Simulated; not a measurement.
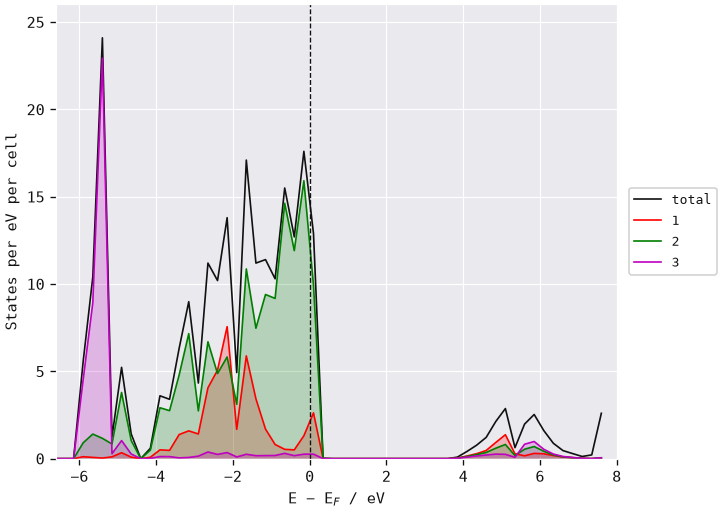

Density of states. Energies are counted from the Fermi level. The partial curves are projected on Löwdin-orthogonalised atomic shells; they sum to less than the total at higher energies, where shells without a projector contribute.

The material is ZnCuCl6, space group R-3 (No. 148), 8 atoms in the cell, a structure borrowed from another compound.

Level of theory: DFT with PBEsol, PAW plane waves, no spin polarisation, 7×7×6 k mesh, Fermi-Dirac smearing of 0.1 eV.

The numbered curves are projections. Which is which? The candidates: Cl, Cu, Zn.

Answer. 1 is Cu; 2 is Cl; 3 is Zn.

What is the density of states at the Fermi level?

Answer. It is a metal. The density of states at the Fermi level isn't well fixed here: it changes fast, and within 0.3 eV it runs from 2.6 to 18 per eV and cell.

The structure was built from a prototype or by substitution, so it need not be a known phase. The electron count is odd and the run has no spin polarisation, so a magnetic state may lie lower. The atoms aren't at rest in this cell (largest force 1.0 eV/Å), so the relaxed material can differ.

The run behind this (8 atoms in its input) took 2.4 min on one thread (processor not recorded). The program was a development build.
